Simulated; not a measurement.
## Electronic structure of CH$_{6}$BNS in real space

```tsv
atom	x (Å)	y (Å)	z (Å)
B	-0.5846	0.2949	-0.2185
N	0.7746	-0.0464	-1.0722
S	-1.7902	1.0265	-1.1578
H	0.5646	0.2779	-2.0159
C	-0.4209	-0.1510	1.2799
H	1.5964	0.4403	-0.7189
H	0.9892	-1.0417	-1.0932
H	-0.2292	-1.2278	1.3729
H	-1.3205	0.0742	1.8511
H	0.4206	0.3531	1.7726
```

The product side of a reaction path; geometry: PBE0-D4/def2-TZVP.

All numbers below come from RKS PBE0-D4/def2-TZVPP.

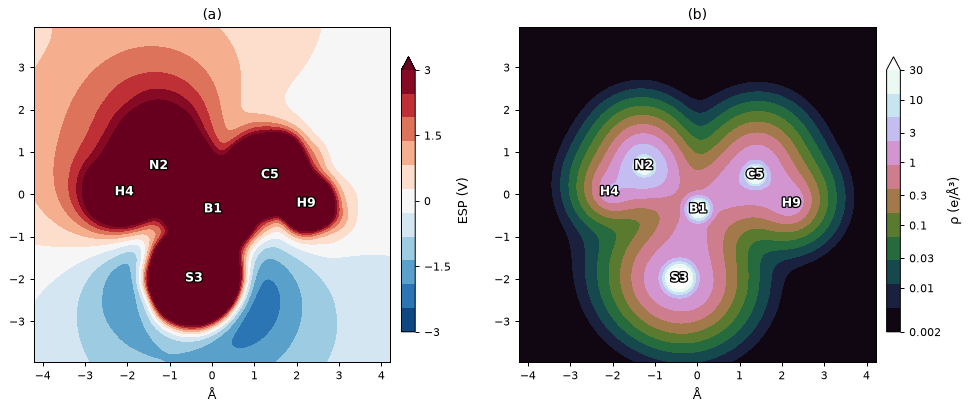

Figure 1. (a) electrostatic potential; (b) total electron density on the plane of atoms S3, B1 and C5.

> Describe what can be read from this map.

The section cuts through B, N, S, H and C sites. C–B (1.57 Å): ρ at the midpoint is about 1.4 e/Å³. B–N (1.64 Å): ρ is about 1.2 e/Å³ halfway. B–S (1.69 Å): ρ at the midpoint is about 1.4 e/Å³. N–H (1.02 Å): ρ is about 3 e/Å³ halfway. C–H (1.09 Å): ρ at the midpoint is about 2 e/Å³. In this plane, outside the dense part of the molecule, the potential is most negative (−2.2 V) near S3.

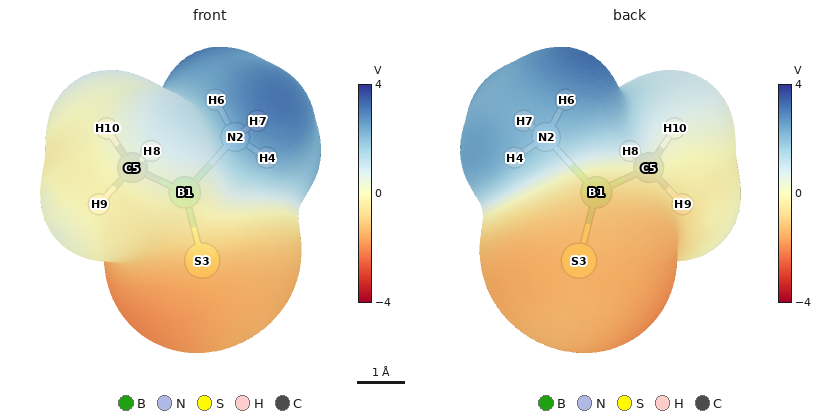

Figure 2. The electrostatic potential painted on the density surface at 0.002 e/bohr³, seen from the front and from behind; the colour scale runs from red (negative) to blue (positive).

> Describe the electrostatic potential map.

The most negative region (about −2.0 V, or −46 kcal/mol for a unit charge) lies over S3, the most positive (about +3.2 V, or +74 kcal/mol for a unit charge) over H6 and H7.

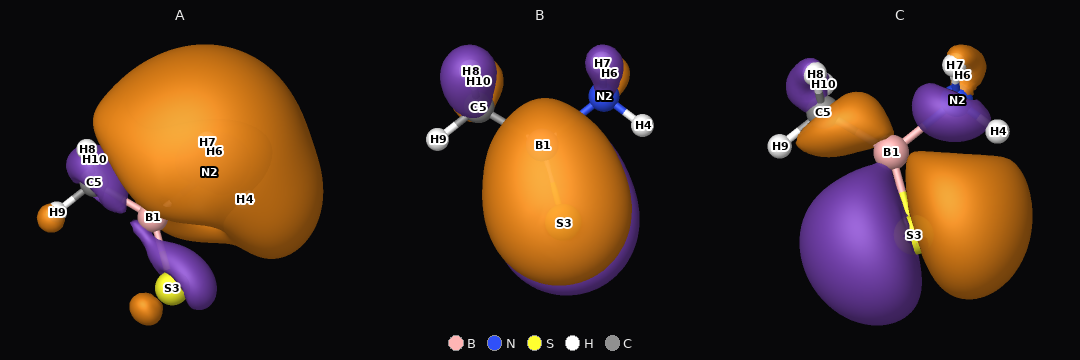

Figure 3. Three frontier orbitals at ±0.06 Å⁻³ᐟ² (orange and purple are the two phases), in no order.

> Order the three orbitals by energy and name them.

B is the HOMO−1 (−6.50 eV). Its weight (Hirshfeld) is mainly on S3 (about 70 %) and B1 (about 20 %). C is the HOMO (−5.58 eV). It lies mainly on S3 (about 80 %); largely a lone pair of S3. A is the LUMO (−0.36 eV). It lies mainly on H7 (about 25 %), H6 (about 25 %), N2 (about 15 %), H4 (about 10 %) and B1 (about 10 %).

> What is the HOMO–LUMO gap?

5.22 eV between the orbital energies.

Run time: the PBE0-D4/def2-TZVPP run behind this (10 atoms in its input) needed 3.7 s on 4 threads of Intel Xeon at 2.5 GHz. Command: `dft run in.yaml --threads 4 --pin off --events-out ev --progress --plain --max-ram 9574MiB`. The host was shared, so the time is rough. The program was a development build.
